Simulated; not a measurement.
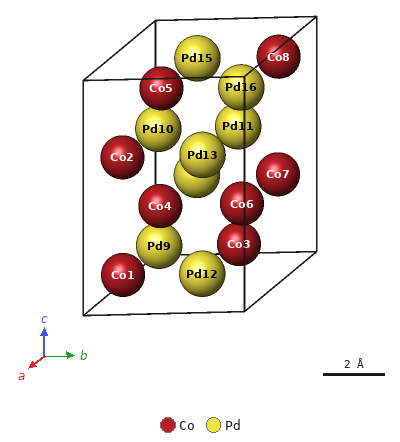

The starting structure (spheres-only view of the cell of the calculation, seen at an oblique angle; atoms are numbered from 1 in the order of the input). An atom can appear more than once, as a periodic image.

## CoPd: geometry relaxation (part 1 of 4)

CoPd (P1, 16 atoms in the cell), computed with DFT PBE, scalar-relativistic, plane waves, PAW, spin-polarised.

The structure was built on a prototype by a generator; it need not be a known phase. It belongs to a series of runs on one base structure; here: elements placed on the hcp lattice with unlike neighbours. Figures and captions count atoms from 1; the log counts them from 0 in places.

**Input**
```yaml
crystal:
  lattice:
    - [2.66409818, -4.61435338, 0.0]
    - [2.66409818, 4.61435338, 0.0]
    - [0.0, 0.0, 8.52511418]
  atoms:
    - { symbol: Co, position: [0.8324470116, 0.1715648866, 0.1274380179], spin: 3.0 }
    - { symbol: Co, position: [0.8302367796, 0.1671492903, 0.6269744775], spin: 3.0 }
    - { symbol: Co, position: [0.3382400693, 0.6690901988, 0.1239864817], spin: 3.0 }
    - { symbol: Co, position: [0.6630119952, 0.3271761118, 0.3743646757], spin: 3.0 }
    - { symbol: Co, position: [0.6656165558, 0.3349462162, 0.8757231236], spin: 3.0 }
    - { symbol: Co, position: [0.6604351852, 0.8321242566, 0.3759448754], spin: 3.0 }
    - { symbol: Co, position: [0.1682368789, 0.8349747787, 0.3743170164], spin: 3.0 }
    - { symbol: Co, position: [0.1677550759, 0.8388104967, 0.87455696], spin: 3.0 }
    - { symbol: Pd, position: [0.3356763128, 0.1731405833, 0.124855658] }
    - { symbol: Pd, position: [0.3343961917, 0.1674293064, 0.6218346541] }
    - { symbol: Pd, position: [0.337752737, 0.6640605163, 0.6251469062] }
    - { symbol: Pd, position: [0.8275016036, 0.6606746266, 0.1228188712] }
    - { symbol: Pd, position: [0.8336231141, 0.6650530174, 0.6298546296] }
    - { symbol: Pd, position: [0.1669221428, 0.3316612093, 0.3802785295] }
    - { symbol: Pd, position: [0.1657099666, 0.3343081086, 0.875545234] }
    - { symbol: Pd, position: [0.6654847894, 0.8302846176, 0.8710793159] }
  symmetry: { detect: false }
basis:
  ecutwfc: 420
kpoints:
  mp_grid: { grid: [3, 3, 2], shift: [0.0, 0.0, 0.5] }
hamiltonian:
  xc: pbe
scf:
  occupations: { method: gaussian, width: 0.1 }
  lower_state_search: "off"
output:
  forces: true
  stress: true
  eigenvalues: true
  populations: true
magnetization:
  spin_polarized: true
relax:
  adjacent_minimum: "off"
  f_tol: 0.04
  max_steps: 50
  cell: { stress_tol: 0.3 }
```

Command:
```bash
dft run input.yaml --threads 4 --pin off --max-ram 9216MiB --backend cpu --events-out ev --progress --plain --runs-dir out
```

**Log**
```
Engine: dft, x86_64-unknown-linux-gnu
Pseudopotentials: kind: paw
Pseudopotential: Co, paw, valence charge 17, recommended cutoff 420 eV (normal), Co.paw
Pseudopotential: Pd, paw, valence charge 18, recommended cutoff 420 eV (normal), Pd.paw
Functional definition: PBE
  parameter kappa = 0.804
  parameter beta = 0.06672455060314922
  exchange = pbe_x(kappa = kappa, mu = beta*pi^2/3)
  correlation = pbe_c(beta = beta)
Crystal: 16 atoms, lattice volume = 209.600 Å³
Basis set: ecut = 420 eV, 4055 PW (Γ), exchange–correlation on 72×72×120 points (8 copies of the dense FFT grid, shifted against one another)
Bands: 183, of which v1, the nominal top of the filled ones, is band 140 counted from 1 (139 counted from 0)
Symmetry: 1 space group operations
k-points: 9 of 18 (time reversal used)
Non-local potential: Co, projectors of the file, l = 0: 3, l = 1: 2, l = 2: 3, l = 3: 1
Non-local potential: Pd, projectors of the file, l = 0: 2, l = 1: 2, l = 2: 2, l = 3: 1
PAW form: soft (Blöchl's): semilocal exchange-correlation on the pseudo side does not see the compensation charge
PAW one-centre angular grid: Co, 590 points (default); XC on 64 Gauss nodes
PAW one-centre angular grid: Pd, 590 points (default); XC on 64 Gauss nodes
Initial density: superposition of atomic densities (chi_scale 0.1, normalization cell)
Starting moments: Σ|m| = 24 μB on 8 of 16 sites
Initial wavefunctions: pseudopotential atomic-orbital guess
Functional: x = pbe(κ = 0.804, μ = 0.2195149727645171), c = pbe(β = 0.06672455060314922)
SCF iter   1: F=—  HF=-96856.239903 eV  |F-HF|=—  |Δ(HF+E_count)|=         —  Δρ=4.81e-1 (↑1.73e-1 ↓4.81e-1)  dr2=9.76e2  dr2_m=1.01e2  M=3.296 μB ∫|m|=3.990 μB  β_m=0.30  ethr=3.10e-3  ⟨swp⟩=5.4  Hψ=11515  notcnv=0  defer=163
preconditioner: auto → Kerker (q_TF=auto, 2.863 Å⁻¹)  [metal: Δε(μ)=0.007 eV  Ē_g=9.897 eV  σ=0.100 eV  W_gap=0.04  n_scr=96 (ndim 8)  ℏωp=31.6 eV  f_vac=0.000  D(μ)=18.55/eV (n_scr^D=232)]
spin=Collinear: Kerker preconditioning applied to the charge; magnetization (m = ρ↑ − ρ↓) channel mixes plain (no charge-response kernel on spin).
SCF iter   2: F=—  HF=-96813.104332 eV  |F-HF|=—  |Δ(HF+E_count)|=    4.31e1  Δρ=2.22e-1 (↑2.22e-1 ↓1.68e-1)  dr2=1.88e2  dr2_m=2.03e0  M=19.860 μB ∫|m|=21.376 μB  β_m=0.30  ethr=3.10e-3  ⟨swp⟩=3.3  Hψ=7298  notcnv=0  defer=484
SCF iter   3: F=—  HF=-96791.228256 eV  |F-HF|=—  |Δ(HF+E_count)|=    2.19e1  Δρ=8.57e-2 (↑8.57e-2 ↓5.03e-2)  dr2=9.36e0  dr2_m=6.21e0  M=18.462 μB ∫|m|=19.840 μB  β_m=0.30  ethr=3.10e-3  ⟨swp⟩=3.0  Hψ=6923  notcnv=0  defer=445
SCF iter   4: F=—  HF=-96791.024171 eV  |F-HF|=—  |Δ(HF+E_count)|=   2.04e-1  Δρ=1.34e-1 (↑5.79e-2 ↓1.34e-1)  dr2=4.30e1  dr2_m=1.24e1  M=18.016 μB ∫|m|=19.599 μB  β_m=0.30  ethr=3.10e-3  ⟨swp⟩=2.0  Hψ=4990  notcnv=0  defer=477
SCF iter   5: F=—  HF=-96790.066396 eV  |F-HF|=—  |Δ(HF+E_count)|=   9.58e-1  Δρ=7.43e-2 (↑5.50e-2 ↓7.43e-2)  dr2=3.93e0  dr2_m=7.68e0  M=18.118 μB ∫|m|=19.924 μB  β_m=0.30  ethr=3.10e-3  ⟨swp⟩=2.1  Hψ=3373  notcnv=0  defer=477
SCF iter   6: F=—  HF=-96790.437045 eV  |F-HF|=—  |Δ(HF+E_count)|=   3.71e-1  Δρ=5.70e-2 (↑4.12e-2 ↓5.70e-2)  dr2=4.43e0  dr2_m=3.84e0  M=18.220 μB ∫|m|=20.050 μB  β_m=0.30  ethr=1.40e-3  ⟨swp⟩=2.0  Hψ=3325  notcnv=0  defer=483
Mixer restart at iter 6: flushing history
spin-set hold released at iteration 6 (the charge has settled, or the pull on large starting moments outlasts its swing): the magnetisation degrees of freedom join the quasi-Newton model from the next iteration; the mixer history was flushed
SCF iter   7: F=—  HF=-96791.205005 eV  |F-HF|=—  |Δ(HF+E_count)|=   7.68e-1  Δρ=9.87e-2 (↑3.59e-2 ↓9.87e-2)  dr2=2.38e1  dr2_m=5.24e0  M=18.222 μB ∫|m|=20.038 μB  β_m=0.18  ethr=1.40e-3  ⟨swp⟩=2.1  Hψ=3999  notcnv=0  defer=486  recentre
SCF iter   8: F=—  HF=-96790.818618 eV  |F-HF|=—  |Δ(HF+E_count)|=   3.86e-1  Δρ=7.47e-2 (↑3.44e-2 ↓7.47e-2)  dr2=1.30e1  dr2_m=3.63e0  M=18.222 μB ∫|m|=20.044 μB  β_m=0.04  ethr=1.40e-3  ⟨swp⟩=2.0  Hψ=3950  notcnv=0  defer=486
SCF iter   9: F=—  HF=-96790.623812 eV  |F-HF|=—  |Δ(HF+E_count)|=   1.95e-1  Δρ=2.92e-2 (↑2.84e-2 ↓2.92e-2)  dr2=6.46e-1  dr2_m=1.47e0  M=18.222 μB ∫|m|=20.043 μB  β_m=0.08  ethr=1.40e-3  ⟨swp⟩=2.0  Hψ=3267  notcnv=0  defer=486
SCF iter  10: F=—  HF=-96790.773330 eV  |F-HF|=—  |Δ(HF+E_count)|=   1.50e-1  Δρ=1.38e-2 (↑1.38e-2 ↓1.08e-2)  dr2=1.62e-1  dr2_m=2.62e-1  M=18.222 μB ∫|m|=20.009 μB  β_m=0.13  ethr=2.31e-4  ⟨swp⟩=2.0  Hψ=3554  notcnv=0  defer=488
SCF iter  11: F=—  HF=-96790.791608 eV  |F-HF|=—  |Δ(HF+E_count)|=   1.83e-2  Δρ=4.59e-3 (↑3.27e-3 ↓4.59e-3)  dr2=8.44e-2  dr2_m=1.50e-2  M=18.222 μB ∫|m|=19.973 μB  β_m=0.18  ethr=5.80e-5  ⟨swp⟩=1.9  Hψ=3915  notcnv=0  defer=488
SCF iter  12: F=—  HF=-96790.784658 eV  |F-HF|=—  |Δ(HF+E_count)|=   6.95e-3  Δρ=5.55e-3 (↑2.04e-3 ↓5.55e-3)  dr2=9.08e-2  dr2_m=1.97e-2  M=18.222 μB ∫|m|=19.966 μB  β_m=0.29  ethr=3.01e-5  ⟨swp⟩=1.0  Hψ=2971  notcnv=0  defer=488
SCF iter  13: F=—  HF=-96790.780761 eV  |F-HF|=—  |Δ(HF+E_count)|=   3.90e-3  Δρ=6.41e-3 (↑1.74e-3 ↓6.41e-3)  dr2=1.04e-1  dr2_m=1.82e-2  M=18.222 μB ∫|m|=19.964 μB  β_m=0.26  ethr=3.01e-5  ⟨swp⟩=1.0  Hψ=2857  notcnv=0  defer=488
SCF iter  14: F=—  HF=-96790.778994 eV  |F-HF|=—  |Δ(HF+E_count)|=   1.77e-3  Δρ=4.57e-3 (↑1.19e-3 ↓4.57e-3)  dr2=5.78e-2  dr2_m=9.97e-3  M=18.222 μB ∫|m|=19.963 μB  β_m=0.24  ethr=3.01e-5  ⟨swp⟩=1.0  Hψ=2803  notcnv=0  defer=488
SCF iter  15: F=—  HF=-96790.777468 eV  |F-HF|=—  |Δ(HF+E_count)|=   1.53e-3  Δρ=1.87e-3 (↑8.24e-4 ↓1.87e-3)  dr2=1.45e-2  dr2_m=1.24e-3  M=18.222 μB ∫|m|=19.963 μB  β_m=0.29  ethr=2.06e-5  ⟨swp⟩=1.0  Hψ=2859  notcnv=0  defer=488
SCF iter  16: F=—  HF=-96790.777284 eV  |F-HF|=—  |Δ(HF+E_count)|=   1.85e-4  Δρ=1.79e-3 (↑6.04e-4 ↓1.79e-3)  dr2=9.87e-3  dr2_m=1.33e-3  M=18.222 μB ∫|m|=19.963 μB  β_m=0.32  ethr=5.17e-6  ⟨swp⟩=1.0  Hψ=2859  notcnv=0  defer=488
SCF iter  17: F=—  HF=-96790.777045 eV  |F-HF|=—  |Δ(HF+E_count)|=   2.39e-4  Δρ=2.04e-3 (↑4.05e-4 ↓2.04e-3)  dr2=1.13e-2  dr2_m=1.61e-3  M=18.222 μB ∫|m|=19.965 μB  β_m=0.31  ethr=3.52e-6  ⟨swp⟩=1.0  Hψ=2803  notcnv=0  defer=488
SCF iter  18: F=—  HF=-96790.777099 eV  |F-HF|=—  |Δ(HF+E_count)|=   5.46e-5  Δρ=2.25e-3 (↑3.56e-4 ↓2.25e-3)  dr2=1.51e-2  dr2_m=1.93e-3  M=18.222 μB ∫|m|=19.964 μB  β_m=0.24  ethr=3.52e-6  ⟨swp⟩=1.0  Hψ=2859  notcnv=0  defer=488
SCF iter  19: F=—  HF=-96790.776903 eV  |F-HF|=—  |Δ(HF+E_count)|=   1.97e-4  Δρ=1.14e-3 (↑2.17e-4 ↓1.14e-3)  dr2=3.30e-3  dr2_m=5.85e-4  M=18.222 μB ∫|m|=19.965 μB  β_m=0.26  ethr=3.52e-6  ⟨swp⟩=1.0  Hψ=2803  notcnv=0  defer=488
SCF iter  20: F=—  HF=-96790.776959 eV  |F-HF|=—  |Δ(HF+E_count)|=   5.66e-5  Δρ=8.84e-4 (↑2.10e-4 ↓8.84e-4)  dr2=1.98e-3  dr2_m=3.05e-4  M=18.222 μB ∫|m|=19.965 μB  β_m=0.23  ethr=1.18e-6  ⟨swp⟩=1.0  Hψ=2803  notcnv=0  defer=488
SCF iter  21: F=—  HF=-96790.776924 eV  |F-HF|=—  |Δ(HF+E_count)|=   3.50e-5  Δρ=2.99e-4 (↑1.63e-4 ↓2.99e-4)  dr2=2.82e-4  dr2_m=4.53e-5  M=18.222 μB ∫|m|=19.965 μB  β_m=0.39  ethr=7.05e-7  ⟨swp⟩=1.0  Hψ=2803  notcnv=0  defer=488
SCF iter  22: F=—  HF=-96790.776983 eV  |F-HF|=—  |Δ(HF+E_count)|=   5.88e-5  Δρ=7.55e-4 (↑9.13e-5 ↓7.55e-4)  dr2=1.34e-3  dr2_m=2.26e-4  M=18.222 μB ∫|m|=19.966 μB  β_m=0.34  ethr=1.01e-7  ⟨swp⟩=2.3  Hψ=4339  notcnv=0  defer=488  recentre
SCF iter  23: F=—  HF=-96790.776969 eV  |F-HF|=—  |Δ(HF+E_count)|=   1.42e-5  Δρ=6.22e-4 (↑1.09e-4 ↓6.22e-4)  dr2=1.08e-3  dr2_m=1.47e-4  M=18.222 μB ∫|m|=19.965 μB  β_m=0.24  ethr=1.01e-7  ⟨swp⟩=2.0  Hψ=3420  notcnv=0  defer=488
SCF iter  24: F=—  HF=-96790.776958 eV  |F-HF|=—  |Δ(HF+E_count)|=   1.09e-5  Δρ=2.40e-4 (↑7.40e-5 ↓2.40e-4)  dr2=1.42e-4  dr2_m=2.04e-5  M=18.222 μB ∫|m|=19.965 μB  β_m=0.23  ethr=1.01e-7  ⟨swp⟩=2.0  Hψ=3499  notcnv=0  defer=488
SCF iter  25: F=—  HF=-96790.776982 eV  |F-HF|=—  |Δ(HF+E_count)|=   2.42e-5  Δρ=9.77e-5 (↑3.17e-5 ↓9.77e-5)  dr2=2.02e-5  dr2_m=4.35e-6  M=18.222 μB ∫|m|=19.965 μB  β_m=0.29  ethr=5.05e-8  ⟨swp⟩=1.0  Hψ=2803  notcnv=0  defer=488
SCF iter  26: F=—  HF=-96790.777317 eV  |F-HF|=—  |Δ(HF+E_count)|=   3.34e-4  Δρ=1.61e-4 (↑2.97e-5 ↓1.61e-4)  dr2=7.23e-5  dr2_m=9.85e-6  M=18.222 μB ∫|m|=19.965 μB  β_m=0.29  ethr=7.21e-9  ⟨swp⟩=1.9  Hψ=3396  notcnv=0  defer=488
SCF iter  27: F=—  HF=-96790.777316 eV  |F-HF|=—  |Δ(HF+E_count)|=   4.72e-7  Δρ=1.39e-4 (↑2.76e-5 ↓1.39e-4)  dr2=5.02e-5  dr2_m=6.82e-6  M=18.222 μB ∫|m|=19.965 μB  β_m=0.23  ethr=7.21e-9  ⟨swp⟩=2.0  Hψ=3335  notcnv=0  defer=488
SCF iter  28: F=—  HF=-96790.777317 eV  |F-HF|=—  |Δ(HF+E_count)|=   4.51e-7  Δρ=1.05e-4 (↑1.71e-5 ↓1.05e-4)  dr2=2.58e-5  dr2_m=4.63e-6  M=18.222 μB ∫|m|=19.965 μB  β_m=0.20  ethr=7.21e-9  ⟨swp⟩=1.2  Hψ=2806  notcnv=0  defer=488
SCF iter  29: F=—  HF=-96790.777317 eV  |F-HF|=—  |Δ(HF+E_count)|=   4.80e-7  Δρ=8.67e-5 (↑1.99e-5 ↓8.67e-5)  dr2=1.61e-5  dr2_m=3.68e-6  M=18.222 μB ∫|m|=19.965 μB  β_m=0.20  ethr=7.21e-9  ⟨swp⟩=1.0  Hψ=2803  notcnv=0  defer=488
SCF iter  30: F=—  HF=-96790.777317 eV  |F-HF|=—  |Δ(HF+E_count)|=   3.01e-7  Δρ=4.52e-5 (↑1.39e-5 ↓4.52e-5)  dr2=5.67e-6  dr2_m=8.93e-7  M=18.222 μB ∫|m|=19.965 μB  β_m=0.21  ethr=5.75e-9  ⟨swp⟩=1.0  Hψ=2803  notcnv=0  defer=488
SCF iter  31: F=—  HF=-96790.777318 eV  |F-HF|=—  |Δ(HF+E_count)|=   1.03e-6  Δρ=7.45e-5 (↑1.32e-5 ↓7.45e-5)  dr2=1.18e-5  dr2_m=2.46e-6  M=18.222 μB ∫|m|=19.965 μB  β_m=0.21  ethr=2.03e-9  ⟨swp⟩=1.2  Hψ=2807  notcnv=0  defer=488
SCF iter  32: F=—  HF=-96790.777318 eV  |F-HF|=—  |Δ(HF+E_count)|=   2.42e-7  Δρ=3.57e-5 (↑8.50e-6 ↓3.57e-5)  dr2=2.95e-6  dr2_m=5.35e-7  M=18.222 μB ∫|m|=19.965 μB  β_m=0.19  ethr=2.03e-9  ⟨swp⟩=1.0  Hψ=2803  notcnv=0  defer=488
SCF iter  33: F=—  HF=-96790.777318 eV  |F-HF|=—  |Δ(HF+E_count)|=   1.93e-7  Δρ=3.89e-5 (↑7.17e-6 ↓3.89e-5)  dr2=3.98e-6  dr2_m=5.80e-7  M=18.222 μB ∫|m|=19.965 μB  β_m=0.15  ethr=1.05e-9  ⟨swp⟩=1.1  Hψ=2805  notcnv=0  defer=488
SCF iter  34: F=—  HF=-96790.777318 eV  |F-HF|=—  |Δ(HF+E_count)|=   2.78e-8  Δρ=1.48e-5 (↑5.83e-6 ↓1.48e-5)  dr2=3.62e-7  dr2_m=1.15e-7  M=18.222 μB ∫|m|=19.965 μB  β_m=0.32  ethr=1.05e-9  ⟨swp⟩=1.0  Hψ=2803  notcnv=0  defer=488
SCF iter  35: F=—  HF=-96790.777318 eV  |F-HF|=—  |Δ(HF+E_count)|=   7.62e-8  Δρ=2.24e-5 (↑4.61e-6 ↓2.24e-5)  dr2=1.01e-6  dr2_m=2.27e-7  M=18.222 μB ∫|m|=19.965 μB  β_m=0.45  ethr=1.29e-10  ⟨swp⟩=1.0  Hψ=2803  notcnv=0  defer=488  recentre
SCF iter  36: F=—  HF=-96790.777318 eV  |F-HF|=—  |Δ(HF+E_count)|=   1.53e-7  Δρ=3.60e-5 (↑5.26e-6 ↓3.60e-5)  dr2=3.13e-6  dr2_m=4.91e-7  M=18.222 μB ∫|m|=19.965 μB  β_m=0.30  ethr=1.29e-10  ⟨swp⟩=2.0  Hψ=3547  notcnv=0  defer=488
SCF iter  37: F=—  HF=-96790.777319 eV  |F-HF|=—  |Δ(HF+E_count)|=   2.71e-8  Δρ=4.35e-5 (↑4.80e-6 ↓4.35e-5)  dr2=4.93e-6  dr2_m=7.62e-7  M=18.222 μB ∫|m|=19.965 μB  β_m=0.19  ethr=1.29e-10  ⟨swp⟩=2.0  Hψ=3703  notcnv=0  defer=488
SCF iter  38: F=—  HF=-96790.777318 eV  |F-HF|=—  |Δ(HF+E_count)|=   1.05e-7  Δρ=1.49e-5 (↑3.64e-6 ↓1.49e-5)  dr2=5.38e-7  dr2_m=8.39e-8  M=18.222 μB ∫|m|=19.965 μB  β_m=0.15  ethr=1.29e-10  ⟨swp⟩=2.0  Hψ=3500  notcnv=0  defer=488
iter 39 did not close the SCF: its close was put off until two iterations running show no level that it waits for move by more than its bar (scf_convergence_deferred on its scf_iter line)
SCF iter  39: F=-96790.777318 eV  HF=-96790.777318 eV  |F-HF|=5.36e-9  |Δ(HF+E_count)|=   1.21e-8  Δρ=4.68e-6 (↑1.89e-6 ↓4.68e-6)  dr2=2.68e-8  dr2_m=1.24e-8  M=18.222 μB ∫|m|=19.965 μB  β_m=0.31  ethr=3.57e-11  ⟨swp⟩=10.1  Hψ=15897  notcnv=0
SCF iter  40: F=—  HF=-96790.777318 eV  |F-HF|=—  |Δ(HF+E_count)|=   7.39e-9  Δρ=7.49e-6 (↑1.22e-6 ↓7.49e-6)  dr2=1.23e-7  dr2_m=2.72e-8  M=18.222 μB ∫|m|=19.965 μB  β_m=0.52  ethr=9.58e-12  ⟨swp⟩=2.2  Hψ=3478  notcnv=0  recentre
SCF iter  41: F=—  HF=-96790.777318 eV  |F-HF|=—  |Δ(HF+E_count)|=   2.68e-8  Δρ=1.65e-5 (↑2.46e-6 ↓1.65e-5)  dr2=7.05e-7  dr2_m=9.72e-8  M=18.222 μB ∫|m|=19.965 μB  β_m=0.33  ethr=9.58e-12  ⟨swp⟩=2.0  Hψ=5325  notcnv=0
SCF iter  42: F=—  HF=-96790.777318 eV  |F-HF|=—  |Δ(HF+E_count)|=   9.98e-9  Δρ=9.51e-6 (↑7.67e-7 ↓9.51e-6)  dr2=2.11e-7  dr2_m=3.90e-8  M=18.222 μB ∫|m|=19.965 μB  β_m=0.27  ethr=9.58e-12  ⟨swp⟩=2.0  Hψ=4941  notcnv=0
```

The PBE cell relaxation behind this (16 atoms in its input) took 3.3 min of wall time on 4 threads of Intel Xeon Platinum 8375C (Ice Lake), with a peak memory of 1.4 GiB. The host was shared, so the time is rough. The program was a development build.
